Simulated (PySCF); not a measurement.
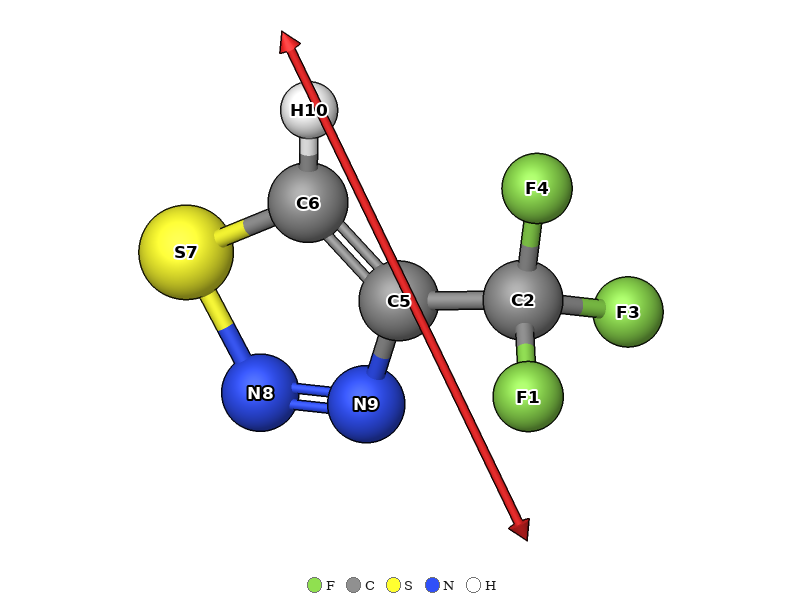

The double arrow shows the direction of the transition dipole to excited singlet state 4 (its length means nothing). The computed structure is the end point of a GFN2-xTB optimisation. No frequency run is at hand to confirm it as a minimum. Level of theory: TDDFT B3LYP/def2-SVPD, vertical, gas phase, core orbitals frozen in the response (PySCF 2.14.0).

**How is the transition polarised?**

Nearly parallel to the S7–N8 bond.

**Give its energy, strength and character.**

6.04 eV (205 nm), oscillator strength 0.082, of mixed character, with the largest part HOMO−1 → LUMO (weight 0.49); transition dipole 1.89 D.

Time and hardware: the TDDFT B3LYP/def2-SVPD run behind this (10 atoms in its input) took 96 s of wall time on one thread (processor not recorded).
